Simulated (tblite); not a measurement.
**Run report: CH3Si (charge +1), frequency calculation**

- system: CH3Si, charge +1
- method: GFN2-xTB harmonic vibrations, gas phase (tblite 0.8.0)

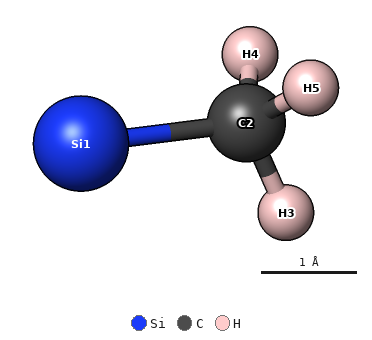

Figure 1. The structure (ball-and-stick view, seen at a tilt; atoms are numbered from 1 in the order of the input).

### The input
```
{"job": {"kind": "ir", "xc": "GFN2-xTB", "basis": "xTB"}, "charge": 1, "multiplicity": 1}
Si    -0.576760     0.181705     0.551807
C     -2.154765     0.644634     1.438134
H     -2.788763     1.295734     0.823144
H     -2.750584    -0.240382     1.694237
H     -1.951753     1.178761     2.374799
```

The first line tells a small driver script what to run in tblite; the rest is the geometry in Å.

Machine: 1 CPU thread, shared host.

Launched with:
```bash
OMP_NUM_THREADS=1 python <driver script> task.json out
```

### Log
```
mode    cm-1     km/mol
  1     712.6     25.94
  2     713.7     25.96
  3     790.7     39.24
  4    1299.0     81.83
  5    1320.0     40.86
  6    1320.8     41.00
  7    2934.3     43.07
  8    2934.7     43.11
  9    2942.5     37.04
ZPE 89.530  H(298)-E 100.307  G(298)-E 30.521 kJ/mol  S 234.06 J/(mol K)
```

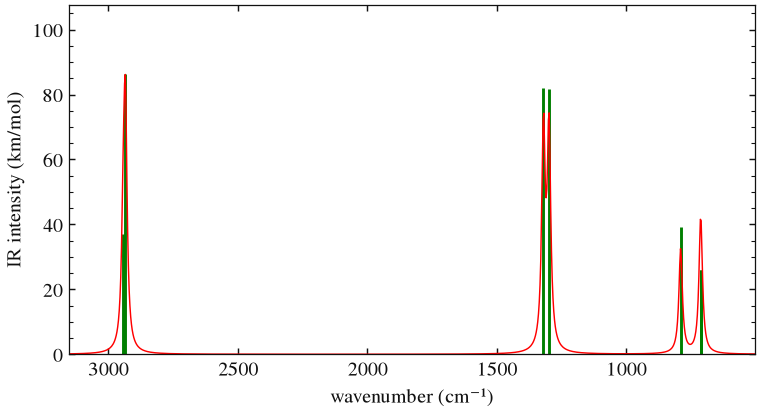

Figure 2. Harmonic infrared spectrum, unscaled: sticks (degenerate modes added up, dark ones marked on the axis) with a Lorentzian envelope of 16 cm⁻¹ full width, scaled to the tallest stick. 9 modes from 713 to 2942 cm⁻¹, none imaginary. The strongest line is at 2934 cm⁻¹ (86 km/mol). All modes, in cm⁻¹ (km/mol): 713 (26), 714 (26), 791 (39), 1299 (82), 1320 (41), 1321 (41), 2934 (43), 2935 (43), 2942 (37).

### Summary

```csv
quantity,value
outcome,converged
total energy,−133.5361 eV
zero-point energy,21.3980 kcal/mol
peak memory,0.51 GiB
```

Run time: the GFN2-xTB harmonic vibrations run behind this (5 atoms in its input) took 0.09 s of wall time on one thread of Arm Neoverse V1. The machine was shared with other jobs, which can slow a run.
